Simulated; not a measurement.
# Honeycomb InP monolayer: how its atoms lie

Honeycomb InP monolayer; a = 4.203 Å in the plane. The picture shows the structure after relaxing cell and atoms with PBE with D3(BJ) dispersion.

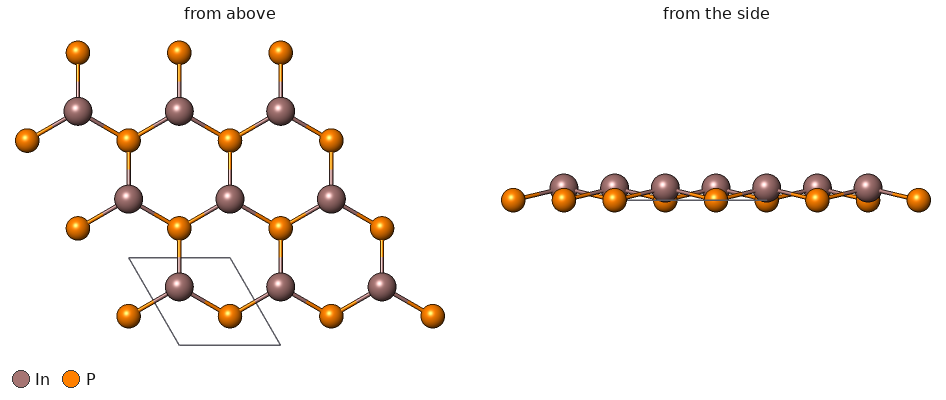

From bottom to top the planes hold P, In, and the layer measures 0.50 Å from the lowest to the highest nuclei. Each In has three P neighbours, 2.48 Å away, in a flat triangle.

Measured cost: 20 s on 4 threads of Arm Neoverse V1, shared host (cell relaxation, PBE-D3(BJ), InP, 2 atoms, k-mesh 12×12×1, cutoff 420 eV).
